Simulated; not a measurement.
## Geometry relaxation, with input and output: Ni (part 1 of 2)

The run: geometry relaxation of Ni (P6/mmm, 3 atoms in the cell). Method and program: DFT, PBE, plane waves, PAW.

The structure was built on a prototype by a generator; it need not be a known phase. The run did not end well. Figures and captions count atoms from 1; the log counts them from 0 in places.

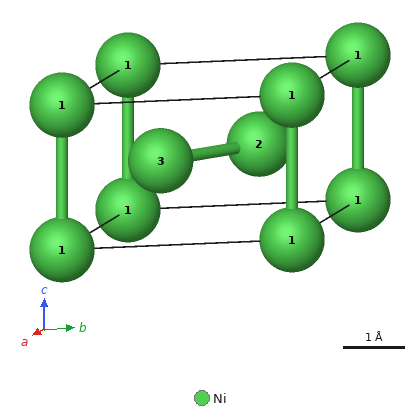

The input geometry (ball-and-stick view of the cell of the calculation, seen slightly off an axis; atoms are numbered from 1 in the order of the input).

What the run reported

| quantity | value |
| --- | --- |
| outcome | stopped at the time limit |
| space group (tolerance 0.01 Å) | P6/mmm (191) |
| electrons treated | 54 |
| free energy | −17518.7465 eV |
| Fermi energy | 17.689 eV |
| net moment of the cell | 1.80 μB |
| integrated absolute moment | 2.05 μB |
| pressure | 0.00 GPa |
| final volume | 33.32 Å³ |
| largest force (length of the vector) at the end | under 0.001 eV/Å |
| final cell | a = 3.986 Å, b = 3.986 Å, c = 2.422 Å, α = 90.00°, β = 90.00°, γ = 120.00° |
| hardware | 2 threads of AMD EPYC (Zen 3), 64 GiB of memory available, shared host |
| wall time | 3.1 min (CPU time 6.2 min) |
| peak memory | 1.5 GiB |

Settings chosen away from the usual ones: scf.lower_state_search = "full", scf.occupations.width = null, scf.occupations.method = "tetrahedron_uncorrected". The run was cut off by its time limit, so the output is incomplete. Notes on the run: the state was not tested for a lower one.

Input
```yaml
crystal:
  lattice:
    - [3.9341288434, 0.0, 0.0]
    - [-1.9670644217, 3.4070555201, 0.0]
    - [0.0, 0.0, 2.4391598829]
  atoms:
    - { symbol: Ni, position: [0.0, 0.0, 0.0], spin: 1.0 }
    - { symbol: Ni, position: [0.3333333333, 0.6666666667, 0.5], spin: 1.0 }
    - { symbol: Ni, position: [0.6666666667, 0.3333333333, 0.5], spin: 1.0 }
magnetization:
  spin_polarized: true
kpoints:
  mp_grid: { grid: [9, 9, 12] }
scf:
  occupations: { method: tetrahedron_uncorrected }
  lower_state_search: full
hamiltonian:
  xc: pbe
  pseudopotentials: { kind: paw }
output:
  forces: true
  stress: true
  write_density: true
  write_potential: true
  elf: true
  volumetric_format: npy
relax:
  f_tol: 0.005
  max_steps: 40
  cell: {}
```

Launched with:
```bash
dft run input.yaml --threads 2 --pin off --max-ram 6144MiB --backend cpu --events-out ev --progress --plain --runs-dir out
```

The program's output
```
Warning: relax: with tetrahedron occupations the Hellmann–Feynman forces and the energy need not agree along the walk (scf.occupations.method in the input reference, under Limitations); prefer a smearing scheme for the relaxation and re-run the relaxed geometry with tetrahedron occupations for the final energies/DOS
the run goes by scf.lower_state_search full: where its kind and settings allow, a search for a lower-energy state can add stability tests and further SCF calculations, which can take many times as long as the SCF (see the manual's entry of the key); standard usually adds fewer, off none
Engine: dft, x86_64-unknown-linux-gnu
Pseudopotentials: kind: paw
Pseudopotential: Ni, paw, valence charge 18, recommended cutoff 420 eV (normal), Ni.paw
Functional definition: PBE
  parameter kappa = 0.804
  parameter beta = 0.06672455060314922
  exchange = pbe_x(kappa = kappa, mu = beta*pi^2/3)
  correlation = pbe_c(beta = beta)
Crystal: 3 atoms, lattice volume = 32.694 Å³
Basis set: ecut = 420 eV, 633 PW (Γ), exchange–correlation on 54×54×36 points (8 copies of the dense FFT grid, shifted against one another)
Bands: 35, of which v1, the nominal top of the filled ones, is band 27 counted from 1 (26 counted from 0)
Symmetry: 24 space group operations
Space group: P6/mmm (ITA 191), of the structure as read, at distance tolerance 3.2e-5 Å
Magnetic group: BNS 191.233 (UNI 1463), of the structure as read, at distance tolerance 3.2e-5 Å
k-points: 84 of 972
Non-local potential: Ni, projectors of the file, l = 0: 3, l = 1: 2, l = 2: 3, l = 3: 1
PAW form: soft (Blöchl's): semilocal exchange-correlation on the pseudo side does not see the compensation charge
PAW one-centre angular grid: Ni, 590 points (default); XC on 64 Gauss nodes
Initial density: superposition of atomic densities (chi_scale 0.1, normalization cell)
Starting moments: Σ|m| = 3 μB on 3 of 3 sites
Initial wavefunctions: pseudopotential atomic-orbital guess
Functional: x = pbe(κ = 0.804, μ = 0.2195149727645171), c = pbe(β = 0.06672455060314922)
iter 1 solved again at ethr=7.25e-4 eV; its pass at ethr=3.10e-3 eV (dr2=3.91e-1 eV) is discarded
SCF iter   1: F=—  HF=-17518.653541 eV  |F-HF|=—  |Δ(HF+E_count)|=         —  Δρ=4.91e-2 (↑1.81e-2 ↓4.91e-2)  dr2=3.91e-1  dr2_m=2.34e-1  M=2.008 μB ∫|m|=2.132 μB  β_m=0.30  ethr=7.25e-4  ⟨swp⟩=1.1  Hψ=27286  notcnv=0
preconditioner: auto → none  [metal: no gap  n_scr=8 (ndim 8)  ℏωp=35.6 eV  f_vac=0.000  sad-step TF]
SCF iter   2: F=—  HF=-17518.711924 eV  |F-HF|=—  |Δ(HF+E_count)|=   5.84e-2  Δρ=5.40e-2 (↑1.79e-2 ↓5.40e-2)  dr2=8.15e-1  dr2_m=2.19e-1  M=1.962 μB ∫|m|=2.112 μB  β_m=0.30  ethr=7.24e-4  ⟨swp⟩=3.0  Hψ=9042  notcnv=0
SCF iter   3: F=—  HF=-17518.854653 eV  |F-HF|=—  |Δ(HF+E_count)|=   1.43e-1  Δρ=1.02e-1 (↑2.76e-2 ↓1.02e-1)  dr2=4.59e0  dr2_m=4.96e-1  M=1.971 μB ∫|m|=2.153 μB  β_m=0.30  ethr=7.24e-4  ⟨swp⟩=2.7  Hψ=9071  notcnv=0  defer=126
SCF iter   4: F=—  HF=-17518.712242 eV  |F-HF|=—  |Δ(HF+E_count)|=   1.42e-1  Δρ=1.75e-2 (↑1.04e-2 ↓1.75e-2)  dr2=3.29e-2  dr2_m=4.88e-2  M=1.895 μB ∫|m|=2.095 μB  β_m=0.30  ethr=7.24e-4  ⟨swp⟩=2.1  Hψ=7965  notcnv=0  defer=379
SCF iter   5: F=—  HF=-17518.717299 eV  |F-HF|=—  |Δ(HF+E_count)|=   5.06e-3  Δρ=1.68e-2 (↑1.00e-2 ↓1.68e-2)  dr2=3.22e-2  dr2_m=4.71e-2  M=1.871 μB ∫|m|=2.082 μB  β_m=0.30  ethr=6.09e-5  ⟨swp⟩=2.8  Hψ=9336  notcnv=0  defer=391
SCF iter   6: F=—  HF=-17518.721948 eV  |F-HF|=—  |Δ(HF+E_count)|=   4.65e-3  Δρ=9.93e-3 (↑7.54e-3 ↓9.93e-3)  dr2=2.38e-3  dr2_m=2.25e-2  M=1.854 μB ∫|m|=2.076 μB  β_m=0.30  ethr=5.97e-5  ⟨swp⟩=2.1  Hψ=6369  notcnv=0  defer=391
SCF iter   7: F=—  HF=-17518.725155 eV  |F-HF|=—  |Δ(HF+E_count)|=   3.21e-3  Δρ=8.34e-3 (↑5.98e-3 ↓8.34e-3)  dr2=3.03e-3  dr2_m=1.49e-2  M=1.840 μB ∫|m|=2.071 μB  β_m=0.30  ethr=4.40e-6  ⟨swp⟩=2.1  Hψ=6410  notcnv=0  defer=391
SCF iter   8: F=—  HF=-17518.727017 eV  |F-HF|=—  |Δ(HF+E_count)|=   1.86e-3  Δρ=5.53e-3 (↑4.95e-3 ↓5.53e-3)  dr2=2.69e-4  dr2_m=8.19e-3  M=1.830 μB ∫|m|=2.067 μB  β_m=0.30  ethr=4.40e-6  ⟨swp⟩=2.1  Hψ=6374  notcnv=0  defer=391
SCF iter   9: F=—  HF=-17518.728086 eV  |F-HF|=—  |Δ(HF+E_count)|=   1.07e-3  Δρ=4.90e-3 (↑3.89e-3 ↓4.90e-3)  dr2=6.91e-4  dr2_m=5.68e-3  M=1.822 μB ∫|m|=2.062 μB  β_m=0.30  ethr=4.98e-7  ⟨swp⟩=2.1  Hψ=6792  notcnv=0  defer=391
Mixer restart at iter 9: flushing history
spin-set hold released at iteration 9 (site moments contracting): the magnetisation degrees of freedom join the quasi-Newton model from the next iteration; the mixer history was flushed
SCF iter  10: F=—  HF=-17518.729634 eV  |F-HF|=—  |Δ(HF+E_count)|=   1.55e-3  Δρ=6.06e-3 (↑4.67e-3 ↓6.06e-3)  dr2=2.58e-2  dr2_m=2.00e-3  M=1.817 μB ∫|m|=2.061 μB  β_m=0.20  ethr=4.98e-7  ⟨swp⟩=3.1  Hψ=10867  notcnv=0  defer=391  recentre
SCF iter  11: F=—  HF=-17518.731648 eV  |F-HF|=—  |Δ(HF+E_count)|=   2.01e-3  Δρ=1.62e-2 (↑3.05e-3 ↓1.62e-2)  dr2=8.53e-2  dr2_m=1.82e-2  M=1.812 μB ∫|m|=2.055 μB  β_m=0.03  ethr=4.98e-7  ⟨swp⟩=3.4  Hψ=12191  notcnv=0  defer=391
SCF iter  12: F=—  HF=-17518.728840 eV  |F-HF|=—  |Δ(HF+E_count)|=   2.81e-3  Δρ=3.10e-3 (↑3.10e-3 ↓2.84e-3)  dr2=7.58e-5  dr2_m=2.62e-3  M=1.814 μB ∫|m|=2.058 μB  β_m=0.03  ethr=4.98e-7  ⟨swp⟩=3.1  Hψ=11749  notcnv=0  defer=391
SCF iter  13: F=—  HF=-17518.729216 eV  |F-HF|=—  |Δ(HF+E_count)|=   3.76e-4  Δρ=2.41e-3 (↑2.41e-3 ↓2.17e-3)  dr2=5.58e-5  dr2_m=1.56e-3  M=1.808 μB ∫|m|=2.055 μB  β_m=0.10  ethr=1.40e-7  ⟨swp⟩=2.3  Hψ=7596  notcnv=0  defer=389
SCF iter  14: F=—  HF=-17518.729689 eV  |F-HF|=—  |Δ(HF+E_count)|=   4.73e-4  Δρ=6.50e-4 (↑5.66e-4 ↓6.50e-4)  dr2=6.90e-6  dr2_m=1.06e-4  M=1.792 μB ∫|m|=2.044 μB  β_m=0.17  ethr=1.03e-7  ⟨swp⟩=3.0  Hψ=11338  notcnv=0  defer=389
SCF iter  15: F=—  HF=-17518.729712 eV  |F-HF|=—  |Δ(HF+E_count)|=   2.30e-5  Δρ=3.15e-4 (↑1.39e-4 ↓3.15e-4)  dr2=1.20e-5  dr2_m=1.37e-5  M=1.789 μB ∫|m|=2.041 μB  β_m=0.30  ethr=1.28e-8  ⟨swp⟩=3.0  Hψ=11507  notcnv=0  defer=389
SCF iter  16: F=—  HF=-17518.729714 eV  |F-HF|=—  |Δ(HF+E_count)|=   2.06e-6  Δρ=2.17e-4 (↑6.21e-5 ↓2.17e-4)  dr2=9.78e-6  dr2_m=4.57e-6  M=1.790 μB ∫|m|=2.040 μB  β_m=0.56  ethr=1.28e-8  ⟨swp⟩=2.0  Hψ=7220  notcnv=0  defer=389
SCF iter  17: F=—  HF=-17518.729715 eV  |F-HF|=—  |Δ(HF+E_count)|=   2.90e-7  Δρ=9.31e-5 (↑1.65e-5 ↓9.31e-5)  dr2=2.83e-6  dr2_m=5.29e-7  M=1.790 μB ∫|m|=2.040 μB  β_m=0.63  ethr=1.28e-8  ⟨swp⟩=2.0  Hψ=6449  notcnv=0  defer=389
SCF iter  18: F=—  HF=-17518.729715 eV  |F-HF|=—  |Δ(HF+E_count)|=   1.66e-7  Δρ=5.38e-5 (↑3.73e-5 ↓5.38e-5)  dr2=1.47e-6  dr2_m=6.47e-8  M=1.790 μB ∫|m|=2.040 μB  β_m=0.46  ethr=5.24e-9  ⟨swp⟩=2.2  Hψ=8713  notcnv=0  defer=389
SCF iter  19: F=-17518.729715 eV  HF=-17518.729715 eV  |F-HF|=3.11e-9  |Δ(HF+E_count)|=   2.37e-7  Δρ=7.88e-6 (↑3.20e-6 ↓7.88e-6)  dr2=1.21e-8  dr2_m=6.89e-9  M=1.790 μB ∫|m|=2.040 μB  ethr=1.85e-10  ⟨swp⟩=7.2  Hψ=37947  notcnv=0
SCF 1 converged in 19 iterations: F = -17518.729715 eV  dr2 = 1.21e-8
  greatest PAW one-centre occupation: 1.001 electrons in one spin orbital (limit 2), on the Ni atom at site 2 (counted from 0), in its partial waves of l = 1
relax step   1: F+E_penalty+E_count = -17518.72971463 eV  Δ(F+E_penalty+E_count) = +0.000e0 eV  max|allowed force component| = 2.467e-17 eV/Å  Δτ_max = 0.0000 Å  P = +4.036 GPa  Ω = 32.694 Å³  (19 SCF iters, dr2 threshold 1.00e-7 eV, accepted)
Crystal: 3 atoms, lattice volume = 33.010 Å³
Initial density: handed on by an earlier stage of this run
Starting moments: Σ|m| = 3 μB on 3 of 3 sites; this step starts from the density that it was given
Initial wavefunctions: those handed on with the density
iter 1 solved again at ethr=1.06e-6 eV; its pass at ethr=3.10e-3 eV (dr2=5.72e-4 eV) is discarded
SCF iter   1: F=—  HF=-17518.741585 eV  |F-HF|=—  |Δ(HF+E_count)|=         —  Δρ=1.04e-3 (↑1.04e-3 ↓9.43e-4)  dr2=6.07e-4  dr2_m=5.62e-5  M=1.790 μB ∫|m|=2.045 μB  β_m=0.30  ethr=1.06e-6  ⟨swp⟩=3.1  Hψ=32156  notcnv=0
preconditioner: auto → none  [metal: no gap  n_scr=8 (ndim 8)  ℏωp=35.4 eV  f_vac=0.000]
SCF iter   2: F=—  HF=-17518.741710 eV  |F-HF|=—  |Δ(HF+E_count)|=   1.25e-4  Δρ=3.58e-3 (↑9.52e-4 ↓3.58e-3)  dr2=5.66e-3  dr2_m=5.58e-4  M=1.794 μB ∫|m|=2.048 μB  β_m=0.12  ethr=1.06e-6  ⟨swp⟩=2.7  Hψ=9688  notcnv=0  recentre
SCF iter   3: F=—  HF=-17518.741602 eV  |F-HF|=—  |Δ(HF+E_count)|=   1.08e-4  Δρ=2.31e-3 (↑8.54e-4 ↓2.31e-3)  dr2=2.42e-3  dr2_m=2.60e-4  M=1.791 μB ∫|m|=2.045 μB  β_m=0.08  ethr=1.06e-6  ⟨swp⟩=3.0  Hψ=9645  notcnv=0
SCF iter   4: F=—  HF=-17518.741506 eV  |F-HF|=—  |Δ(HF+E_count)|=   9.53e-5  Δρ=4.75e-4 (↑4.75e-4 ↓4.57e-4)  dr2=6.05e-5  dr2_m=3.24e-5  M=1.793 μB ∫|m|=2.047 μB  β_m=0.04  ethr=1.06e-6  ⟨swp⟩=2.0  Hψ=7129  notcnv=0
SCF iter   5: F=—  HF=-17518.741501 eV  |F-HF|=—  |Δ(HF+E_count)|=   5.33e-6  Δρ=4.04e-4 (↑3.42e-4 ↓4.04e-4)  dr2=2.68e-5  dr2_m=2.45e-5  M=1.793 μB ∫|m|=2.047 μB  β_m=0.22  ethr=1.12e-7  ⟨swp⟩=2.0  Hψ=7031  notcnv=0
SCF iter   6: F=—  HF=-17518.741503 eV  |F-HF|=—  |Δ(HF+E_count)|=   1.53e-6  Δρ=1.77e-4 (↑9.81e-5 ↓1.77e-4)  dr2=2.41e-6  dr2_m=4.38e-6  M=1.794 μB ∫|m|=2.048 μB  β_m=0.59  ethr=4.97e-8  ⟨swp⟩=2.8  Hψ=9895  notcnv=0
SCF iter   7: F=—  HF=-17518.741505 eV  |F-HF|=—  |Δ(HF+E_count)|=   2.80e-6  Δρ=1.29e-4 (↑2.70e-5 ↓1.29e-4)  dr2=4.35e-6  dr2_m=1.19e-6  M=1.795 μB ∫|m|=2.048 μB  β_m=0.69  ethr=4.47e-9  ⟨swp⟩=2.6  Hψ=10337  notcnv=0
SCF iter   8: F=—  HF=-17518.741506 eV  |F-HF|=—  |Δ(HF+E_count)|=   1.72e-7  Δρ=8.90e-5 (↑1.66e-5 ↓8.90e-5)  dr2=2.67e-6  dr2_m=4.65e-7  M=1.795 μB ∫|m|=2.048 μB  β_m=0.69  ethr=4.47e-9  ⟨swp⟩=2.3  Hψ=9296  notcnv=0
SCF iter   9: F=—  HF=-17518.741506 eV  |F-HF|=—  |Δ(HF+E_count)|=   3.12e-8  Δρ=3.97e-5 (↑7.28e-6 ↓3.97e-5)  dr2=5.39e-7  dr2_m=1.04e-7  M=1.795 μB ∫|m|=2.048 μB  β_m=0.85  ethr=4.47e-9  ⟨swp⟩=2.0  Hψ=6967  notcnv=0
SCF iter  10: F=—  HF=-17518.741506 eV  |F-HF|=—  |Δ(HF+E_count)|=   5.11e-9  Δρ=3.18e-5 (↑6.32e-6 ↓3.18e-5)  dr2=4.13e-7  dr2_m=4.93e-8  M=1.796 μB ∫|m|=2.048 μB  β_m=0.92  ethr=5.56e-10  ⟨swp⟩=7.0  Hψ=30557  notcnv=0
SCF iter  11: F=-17518.741506 eV  HF=-17518.741506 eV  |F-HF|=7.50e-9  |Δ(HF+E_count)|=   1.07e-8  Δρ=4.65e-6 (↑5.32e-7 ↓4.65e-6)  dr2=8.33e-9  dr2_m=1.36e-9  M=1.796 μB ∫|m|=2.048 μB  ethr=5.56e-10  ⟨swp⟩=6.1  Hψ=33377  notcnv=0
SCF 2 converged in 11 iterations: F = -17518.741506 eV  dr2 = 8.33e-9
[... from here on the iterations of each SCF are left out, up to the last one ...]
relax step   2: F+E_penalty+E_count = -17518.74150554 eV  Δ(F+E_penalty+E_count) = -1.179e-2 eV  max|allowed force component| = 1.176e-17 eV/Å  Δτ_max = 0.0000 Å  P = +1.944 GPa  Ω = 33.010 Å³  energy of the carried Pulay correction = -1.390e-4 eV  (11 SCF iters, dr2 threshold 3.00e-7 eV, accepted)
Crystal: 3 atoms, lattice volume = 33.302 Å³
Basis set: ecut = 420 eV, 657 PW (Γ), exchange–correlation on 54×54×36 points (8 copies of the dense FFT grid, shifted against one another)
preconditioner: auto → none  [metal: no gap  n_scr=8 (ndim 8)  ℏωp=35.2 eV  f_vac=0.000]
SCF 3 converged in 9 iterations: F = -17518.746292 eV  dr2 = 2.78e-8
relax step   3: F+E_penalty+E_count = -17518.74629178 eV  Δ(F+E_penalty+E_count) = -4.786e-3 eV  max|allowed force component| = 1.041e-17 eV/Å  Δτ_max = 0.0000 Å  P = +0.111 GPa  Ω = 33.302 Å³  energy of the carried Pulay correction = -2.702e-4 eV  (9 SCF iters, dr2 threshold 3.00e-7 eV, accepted)
Crystal: 3 atoms, lattice volume = 33.320 Å³
SCF 4 converged in 6 iterations: F = -17518.746296 eV  dr2 = 5.33e-9
relax step   4: F+E_penalty+E_count = -17518.74629565 eV  Δ(F+E_penalty+E_count) = -3.869e-6 eV  max|allowed force component| = 1.614e-17 eV/Å  Δτ_max = 0.0000 Å  P = +0.005 GPa  Ω = 33.320 Å³  energy of the carried Pulay correction = -2.779e-4 eV  (6 SCF iters, dr2 threshold 6.63e-8 eV, accepted)
Initial wavefunctions: pseudopotential atomic-orbital guess (no wavefunctions were taken with the density)
SCF 5 converged in 9 iterations: F = -17518.746522 eV  dr2 = 2.90e-12
```
